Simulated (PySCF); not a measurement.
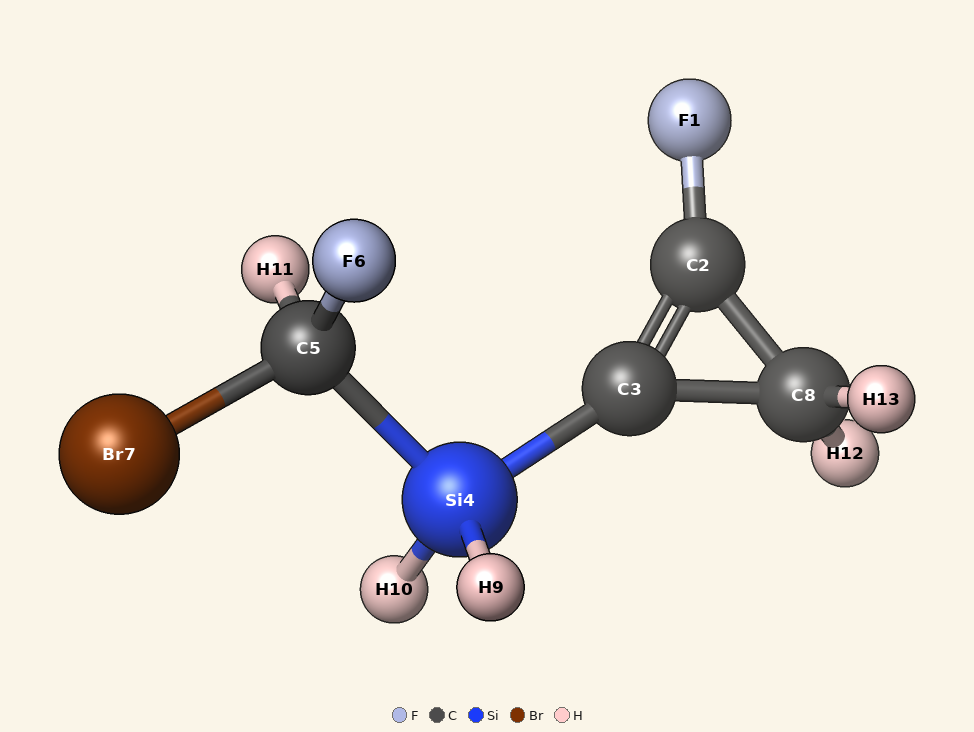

The geometry was computed by an optimisation with GFN2-xTB. No frequency run is at hand to confirm it as a minimum. Method: B3LYP/pcJ-1 (pcSseg-1 on Br) indirect spin-spin coupling, non-relativistic, gas phase (PySCF 2.14.0). Isotopes: 13C, 19F, 1H, 29Si.

Give the spin–spin coupling constants of these pairs, with the number of bonds between them: Si4/H10, Si4/C5, Si4/C8, F1/H12, F6/H10.

```
    pair  bonds apart  J (Hz)
Si4, H10            1  −244.0
 Si4, C5            1   −65.8
 Si4, C8            2     0.8
 F1, H12            3    −7.9
 F6, H10            3    20.6
```

Density functionals are unreliable for couplings to fluorine, so those rows may be far off.

The geometry is semi-empirical. Around Br, Si such bond lengths and angles can be off by a tenth of an ångström or more and by several degrees, and values that hang on the shape move with them.

The PySCF run behind this (13 atoms in its input) took 1.7 min on one thread of Intel Xeon Platinum 8488C, with a peak memory of 1.2 GiB. The host was shared with other jobs, which can slow a run.
